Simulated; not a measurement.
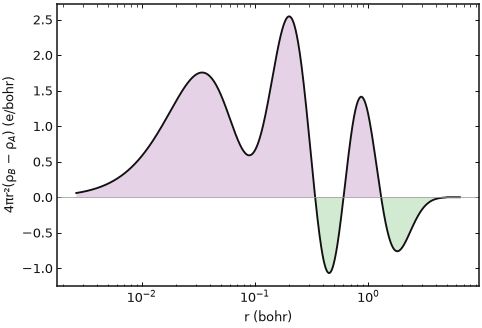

Two nuclei with the same 18 electrons, [Ar], were computed: Ca²⁺; K⁺. Method: non-relativistic Kohn-Sham, PBE, spin-polarised, spherical densities, point nucleus; computed with the in-house radial solver.

The plot shows the radial density of run B less that of run A; on the logarithmic r axis, areas aren't charges.

Q: Which run is A and which is B? Where does the charge move?

Answer: A is K⁺; B is Ca²⁺. B holds 1.1 electrons more than A where the difference is positive (most at r = 0.20 bohr) and 1.1 electrons fewer where it is negative (most at r = 0.45 bohr), with no net change. The larger nuclear charge draws every shell in.

Of two timed runs behind this, the shorter needed 3 s of wall time and the longer 4.7 s, on one thread (processor not recorded).
